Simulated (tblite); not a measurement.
## Run report: C$_{6}$H$_{10}$O$_{2}$Si, geometry relaxation

C$_{6}$H$_{10}$O$_{2}$Si, SMILES CC#C[Si](O)(O)C1CC1, computed with GFN2-xTB geometry optimisation, gas phase (tblite 0.8.0).

It belongs to a series of runs on one base structure; here: H on Si replaced by propynyl.

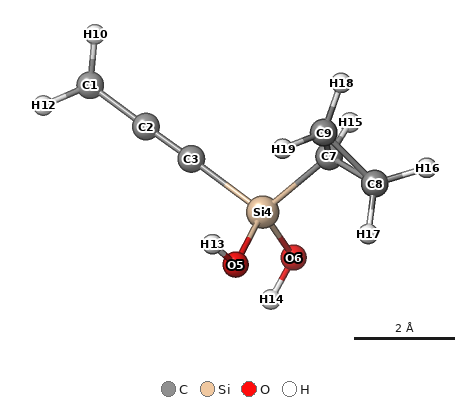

The input geometry (ball-and-stick view, seen at a tilt; atoms are numbered from 1 in the order of the input). Bond lengths as drawn: C–C 1.18 to 1.51 Å, C–H 1.08 to 1.10 Å, C–Si 1.89 Å, H–O 0.97 Å and O–Si 1.65 to 1.66 Å.

## Input file
```
{"job": {"kind": "relax", "xc": "GFN2-xTB", "basis": "xTB"}, "charge": 0, "multiplicity": 1}
C      3.934300     0.656200     0.439900
C      2.538200     0.535900    -0.030100
C      1.418200     0.418600    -0.398500
Si    -0.367400     0.263100    -1.008700
O     -1.056000     1.764200    -1.094800
O     -0.424000    -0.371700    -2.537000
C     -1.337000    -0.830900     0.194600
C     -2.822600    -0.644800     0.319000
C     -1.924400    -0.238100     1.448600
H      4.025500     0.288400     1.469800
H      4.600400     0.082800    -0.199600
H      4.243000     1.701700     0.424300
H     -1.011300     2.282600    -0.272900
H     -0.341400     0.300000    -3.231200
H     -0.953000    -1.834800     0.257600
H     -3.440700    -1.536400     0.460600
H     -3.323500     0.134900    -0.249200
H     -1.936700    -0.850100     2.345500
H     -1.831200     0.828900     1.654900
```

The first line tells a small driver script what to run in tblite; the rest is the geometry in Å.

Launched with:
```bash
OMP_NUM_THREADS=1 python <driver script> task.json out
```

## Log
```
step      E/eV     max force
  0    -756.50017    3.166
  1    -756.37469    6.480
  2    -756.58520    0.576
  3    -756.59763    0.321
  4    -756.60912    0.478
  5    -756.61555    0.223
  6    -756.61863    0.148
  7    -756.62200    0.168
  8    -756.62462    0.182
  9    -756.62663    0.123
 10    -756.62795    0.089
 11    -756.62892    0.101
 12    -756.62971    0.074
 13    -756.63036    0.067
 14    -756.63081    0.056
 15    -756.63111    0.052
 16    -756.63140    0.048
 17    -756.63175    0.055
 18    -756.63213    0.049
 19    -756.63240    0.037
 20    -756.63254    0.023
 21    -756.63263    0.024
 22    -756.63274    0.027
 23    -756.63290    0.035
 24    -756.63309    0.042
 25    -756.63327    0.030
 26    -756.63343    0.033
 27    -756.63358    0.030
 28    -756.63374    0.030
 29    -756.63386    0.028
 30    -756.63394    0.025
 31    -756.63402    0.025
 32    -756.63414    0.035
 33    -756.63434    0.045
 34    -756.63457    0.040
 35    -756.63474    0.025
 36    -756.63483    0.022
 37    -756.63490    0.023
 38    -756.63496    0.018
 39    -756.63502    0.018
 40    -756.63506    0.017
 41    -756.63510    0.015
 42    -756.63513    0.016
 43    -756.63517    0.017
 44    -756.63520    0.015
 45    -756.63523    0.013
 46    -756.63526    0.012
 47    -756.63530    0.014
 48    -756.63533    0.015
 49    -756.63536    0.018
 50    -756.63539    0.015
 51    -756.63542    0.014
 52    -756.63545    0.015
 53    -756.63548    0.017
 54    -756.63551    0.019
 55    -756.63554    0.018
 56    -756.63560    0.018
 57    -756.63566    0.018
 58    -756.63571    0.018
 59    -756.63576    0.018
 60    -756.63580    0.018
 61    -756.63588    0.021
 62    -756.63597    0.025
 63    -756.63605    0.028
 64    -756.63611    0.027
 65    -756.63615    0.024
 66    -756.63621    0.019
 67    -756.63627    0.015
 68    -756.63630    0.012
 69    -756.63632    0.014
 70    -756.63635    0.015
 71    -756.63640    0.019
 72    -756.63647    0.023
 73    -756.63657    0.024
 74    -756.63666    0.025
 75    -756.63675    0.025
 76    -756.63684    0.024
 77    -756.63694    0.026
 78    -756.63704    0.022
 79    -756.63713    0.021
 80    -756.63721    0.023
 81    -756.63730    0.022
 82    -756.63741    0.028
 83    -756.63755    0.031
 84    -756.63769    0.025
 85    -756.63780    0.025
 86    -756.63787    0.021
 87    -756.63791    0.015
 88    -756.63795    0.017
 89    -756.63799    0.015
 90    -756.63804    0.020
 91    -756.63812    0.028
 92    -756.63825    0.028
 93    -756.63840    0.035
 94    -756.63856    0.034
 95    -756.63872    0.028
 96    -756.63887    0.036
 97    -756.63900    0.036
 98    -756.63916    0.025
 99    -756.63929    0.021
100    -756.63937    0.024
101    -756.63952    0.028
102    -756.63967    0.028
103    -756.63983    0.026
104    -756.63998    0.032
105    -756.64010    0.035
106    -756.64018    0.058
107    -756.64030    0.030
108    -756.64044    0.092
109    -756.64060    0.044
110    -756.64077    0.035
111    -756.64098    0.025
112    -756.64110    0.026
113    -756.64120    0.027
114    -756.64130    0.022
115    -756.64140    0.023
116    -756.64150    0.027
117    -756.64159    0.032
118    -756.64169    0.033
119    -756.64183    0.025
120    -756.64197    0.023
121    -756.64207    0.023
122    -756.64213    0.019
123    -756.64216    0.012
124    -756.64219    0.010
125    -756.64222    0.012
126    -756.64226    0.010
```

## Trajectory as extended XYZ (Å, eV, eV/Å), 6 of the 127 frames kept, from step=0 to step=126
```
19
Properties=species:S:1:pos:R:3:forces:R:3 step=0 energy=-756.50017
C     3.9343    0.6562    0.4399   -0.7650  -0.0060   0.0160
C     2.5382    0.5359   -0.0301    2.9900   0.2190   1.0190
C     1.4182    0.4186   -0.3985   -2.7130  -0.2280  -0.9360
Si   -0.3674    0.2631   -1.0087    0.3750  -0.0730  -0.2150
O    -1.0560    1.7642   -1.0948    0.3530   0.1120   0.7580
O    -0.4240   -0.3717   -2.5370    0.0600   0.9730   0.4120
C    -1.3370   -0.8309    0.1946    0.1380   0.5790  -0.3480
C    -2.8226   -0.6448    0.3190   -0.2940  -0.3300   0.2250
C    -1.9244   -0.2381    1.4486   -0.2000  -0.0150  -0.0310
H     4.0255    0.2884    1.4698   -0.1220   0.0310  -0.2600
H     4.6004    0.0828   -0.1996   -0.0530  -0.0470  -0.0580
H     4.2430    1.7017    0.4243   -0.0630  -0.0190  -0.0490
H    -1.0113    2.2826   -0.2729   -0.1270  -0.3760  -0.8070
H    -0.3414    0.3000   -3.2312   -0.0800  -0.5610   0.3480
H    -0.9530   -1.8348    0.2576   -0.1230  -0.1960   0.1760
H    -3.4407   -1.5364    0.4606    0.2160   0.3390  -0.0940
H    -3.3235    0.1349   -0.2492    0.2180  -0.1910   0.0700
H    -1.9367   -0.8501    2.3455    0.0540   0.1370  -0.1350
H    -1.8312    0.8289    1.6549    0.1360  -0.3470  -0.0900
19
Properties=species:S:1:pos:R:3:forces:R:3 step=25 energy=-756.63327
C     3.9125    0.6501    0.4410   -0.0060   0.0090  -0.0050
C     2.5433    0.5254   -0.0062   -0.0260  -0.0100  -0.0100
C     1.4035    0.4260   -0.3826   -0.0050   0.0110  -0.0140
Si   -0.3507    0.2987   -0.9763   -0.0110   0.0060  -0.0060
O    -0.9928    1.8020   -1.0973    0.0040  -0.0040  -0.0050
O    -0.4615   -0.3403   -2.4646    0.0170   0.0030   0.0090
C    -1.3248   -0.8171    0.1821   -0.0060  -0.0050   0.0000
C    -2.8130   -0.6521    0.3163   -0.0150  -0.0030   0.0000
C    -1.9186   -0.2562    1.4432   -0.0210   0.0080   0.0000
H     4.0085    0.2811    1.4618    0.0020  -0.0080  -0.0020
H     4.5705    0.0749   -0.2097    0.0000  -0.0120   0.0070
H     4.2147    1.6965    0.4120    0.0200   0.0160   0.0110
H    -1.0619    2.3493   -0.3220    0.0030   0.0060  -0.0060
H    -0.3516    0.2283   -3.2219    0.0030  -0.0070  -0.0010
H    -0.9665   -1.8350    0.2594    0.0090  -0.0100  -0.0020
H    -3.4206   -1.5372    0.4307    0.0020  -0.0280  -0.0030
H    -3.2966    0.1256   -0.2553    0.0110   0.0240   0.0060
H    -1.9122   -0.8667    2.3344    0.0130  -0.0020  -0.0040
H    -1.7922    0.7972    1.6476    0.0060   0.0080   0.0250
19
Properties=species:S:1:pos:R:3:forces:R:3 step=50 energy=-756.63539
C     3.9046    0.6451    0.4441   -0.0020   0.0010   0.0020
C     2.5349    0.5500   -0.0107   -0.0090  -0.0060   0.0050
C     1.3931    0.4705   -0.3857   -0.0010  -0.0030  -0.0040
Si   -0.3594    0.3195   -0.9794    0.0020   0.0010  -0.0030
O    -1.0139    1.8137   -1.1342    0.0000  -0.0060   0.0040
O    -0.4522   -0.3537   -2.4539    0.0050   0.0020   0.0020
C    -1.3236   -0.8039    0.1813   -0.0020  -0.0050  -0.0120
C    -2.8118   -0.6486    0.3286   -0.0020   0.0070   0.0070
C    -1.9118   -0.2741    1.4583    0.0150   0.0000  -0.0030
H     3.9852    0.2652    1.4623    0.0000  -0.0020   0.0050
H     4.5535    0.0572   -0.2045   -0.0040  -0.0020  -0.0040
H     4.2347    1.6835    0.4268   -0.0020   0.0070  -0.0020
H    -1.0647    2.3891   -0.3780   -0.0040   0.0010  -0.0010
H    -0.3244    0.1912   -3.2256    0.0020  -0.0010   0.0020
H    -0.9624   -1.8227    0.2359    0.0060  -0.0050  -0.0020
H    -3.4140   -1.5402    0.4240    0.0000   0.0010  -0.0010
H    -3.2992    0.1430   -0.2205   -0.0040   0.0060   0.0010
H    -1.8924   -0.9080    2.3329    0.0030   0.0010   0.0020
H    -1.7861    0.7738    1.6908   -0.0050   0.0050   0.0010
19
Properties=species:S:1:pos:R:3:forces:R:3 step=76 energy=-756.63684
C     3.8728    0.6427    0.4669    0.0090   0.0030   0.0010
C     2.5055    0.5554    0.0046    0.0090  -0.0020   0.0030
C     1.3686    0.4845   -0.3860    0.0120  -0.0050  -0.0030
Si   -0.3709    0.3203   -1.0094   -0.0160   0.0030   0.0050
O    -1.0356    1.8075   -1.1776   -0.0160   0.0070  -0.0100
O    -0.4245   -0.3610   -2.4818   -0.0060   0.0050  -0.0010
C    -1.3326   -0.8061    0.1492    0.0060  -0.0020   0.0110
C    -2.8085   -0.6204    0.3643    0.0020   0.0010  -0.0010
C    -1.8530   -0.2862    1.4607    0.0150  -0.0120  -0.0100
H     3.9483    0.2631    1.4859   -0.0030   0.0050  -0.0080
H     4.5183    0.0495   -0.1807    0.0040   0.0020   0.0090
H     4.2095    1.6792    0.4479    0.0000  -0.0020   0.0060
H    -1.1292    2.3757   -0.4200    0.0030  -0.0050  -0.0020
H    -0.2568    0.1764   -3.2513   -0.0060  -0.0040   0.0050
H    -0.9899   -1.8328    0.1693   -0.0120  -0.0010   0.0070
H    -3.4241   -1.5013    0.4740   -0.0030   0.0020  -0.0110
H    -3.3040    0.1881   -0.1524    0.0050   0.0100   0.0110
H    -1.8116   -0.9385    2.3213    0.0010   0.0180  -0.0040
H    -1.6923    0.7544    1.7079   -0.0040  -0.0220  -0.0090
19
Properties=species:S:1:pos:R:3:forces:R:3 step=101 energy=-756.63952
C     3.8125    0.6593    0.5232    0.0070   0.0030   0.0030
C     2.4644    0.5648    0.0082    0.0190   0.0210  -0.0010
C     1.3422    0.5010   -0.4241    0.0120  -0.0120   0.0050
Si   -0.3864    0.3025   -1.0672   -0.0140  -0.0150   0.0080
O    -1.0875    1.7704   -1.2563    0.0140   0.0030  -0.0120
O    -0.4146   -0.4013   -2.5290   -0.0030  -0.0020  -0.0030
C    -1.3399   -0.8247    0.0970   -0.0250  -0.0050  -0.0040
C    -2.7788   -0.5356    0.4243    0.0050  -0.0010  -0.0080
C    -1.7273   -0.3355    1.4641   -0.0020  -0.0070  -0.0040
H     3.8431    0.2869    1.5474    0.0120   0.0100  -0.0120
H     4.4883    0.0640   -0.0909   -0.0150  -0.0030   0.0080
H     4.1482    1.6965    0.5108   -0.0090  -0.0070   0.0100
H    -1.2093    2.3388   -0.5030    0.0060   0.0030   0.0010
H    -0.2448    0.1267   -3.3039   -0.0050   0.0040  -0.0110
H    -1.0797   -1.8738    0.0429   -0.0020   0.0070  -0.0040
H    -3.4589   -1.3680    0.5339    0.0120   0.0090  -0.0020
H    -3.2358    0.3367   -0.0196   -0.0090  -0.0050   0.0170
H    -1.6822   -1.0320    2.2883    0.0020   0.0010   0.0110
H    -1.4633    0.6741    1.7462   -0.0050  -0.0040   0.0000
19
Properties=species:S:1:pos:R:3:forces:R:3 step=126 energy=-756.64226
C     3.7493    0.6968    0.5880   -0.0010   0.0000   0.0030
C     2.4208    0.5781    0.0289   -0.0010   0.0000  -0.0060
C     1.3168    0.4821   -0.4432    0.0020  -0.0030  -0.0020
Si   -0.3962    0.2717   -1.1263   -0.0080  -0.0040  -0.0040
O    -1.0782    1.7418   -1.3663    0.0010   0.0010   0.0000
O    -0.3997   -0.4572   -2.5766   -0.0020   0.0020  -0.0070
C    -1.3770   -0.8353    0.0359   -0.0010  -0.0020   0.0030
C    -2.7515   -0.4462    0.5044    0.0050   0.0030  -0.0020
C    -1.6060   -0.4140    1.4602   -0.0030  -0.0040  -0.0030
H     3.7511    0.3388    1.6173    0.0010   0.0000   0.0040
H     4.4515    0.1003    0.0059   -0.0030   0.0050  -0.0020
H     4.0719    1.7377    0.5744   -0.0010   0.0010  -0.0040
H    -1.2005    2.3337   -0.6313    0.0050   0.0030   0.0030
H    -0.2959    0.0717   -3.3628    0.0080  -0.0010   0.0040
H    -1.2233   -1.8970   -0.1083   -0.0050   0.0030   0.0010
H    -3.4934   -1.2236    0.6170    0.0080   0.0050   0.0000
H    -3.1646    0.4922    0.1642    0.0030  -0.0020   0.0000
H    -1.5581   -1.1676    2.2323   -0.0030   0.0020   0.0070
H    -1.2266    0.5467    1.7789   -0.0030  -0.0060   0.0030
```

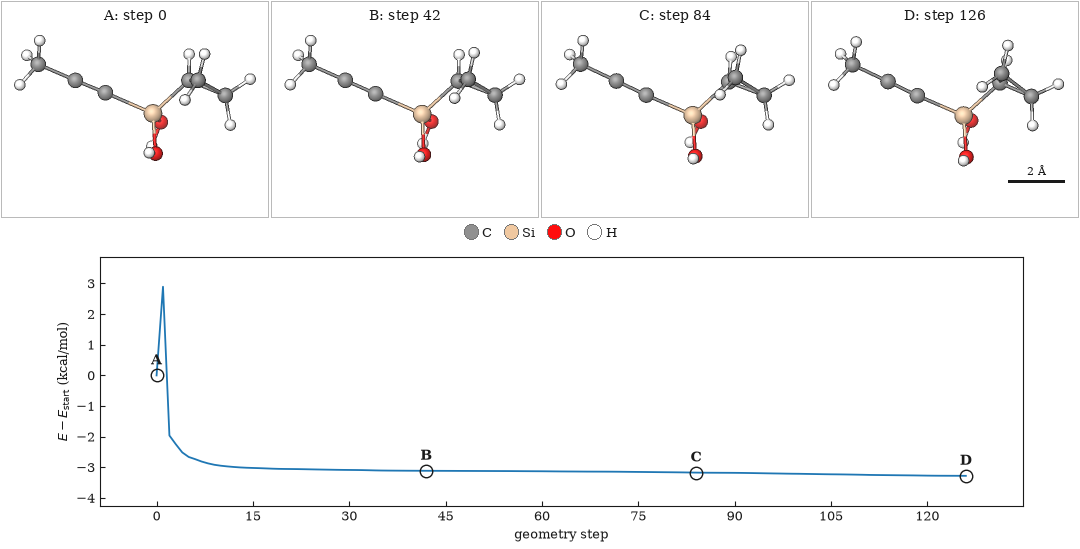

Frames of the relaxation (ball-and-stick view, seen at a tilt) above the curves, on which the letters mark them (steps are counted from 0).

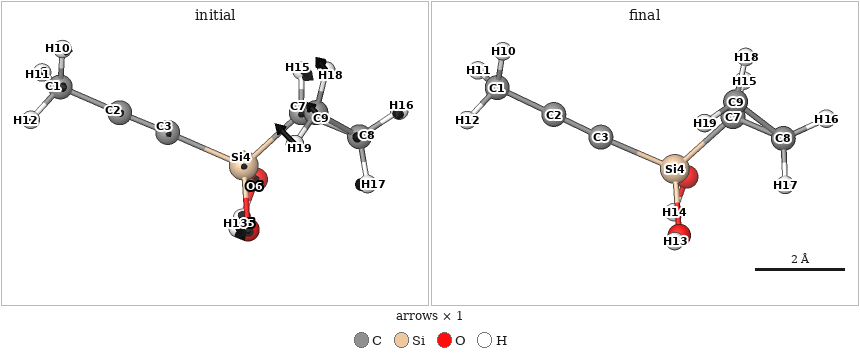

Before (left) and after (right) the relaxation, at one scale (ball-and-stick view, seen at a tilt). The black arrows give the displacements, at true length. The largest move after the best rigid fit is that of H19, 0.68 Å. Largest moves by element: H 0.68 Å, C 0.36 Å, O 0.28 Å, Si 0.12 Å. Among the contacts that change: C3–Si4 1.893 → 1.856 Å, Si4–O6 1.656 → 1.623 Å, C1–C2 1.478 → 1.446 Å, O5–H13 0.973 → 0.952 Å. Among the angles that change: Si4–O6–H14 113.1° → 119.2°, Si4–O5–H13 114.9° → 119.9°, O6–Si4–C7 110.3° → 106.7°. The energy falls by 3.28 kcal/mol in 126 geometry steps. Largest force component: 3 eV/Å at the start, 0.008 eV/Å at the end. (Atoms are counted from 1 in the order of the input.)

## Summary

| quantity | value |
| --- | --- |
| outcome | converged |
| total energy | −756.6423 eV |
| hardware | 1 CPU thread, shared host |
| wall time | 0.85 s |
| peak memory | 0.18 GiB |

Hardware: one thread of Intel Xeon 6975P-C. The machine was shared with other jobs.
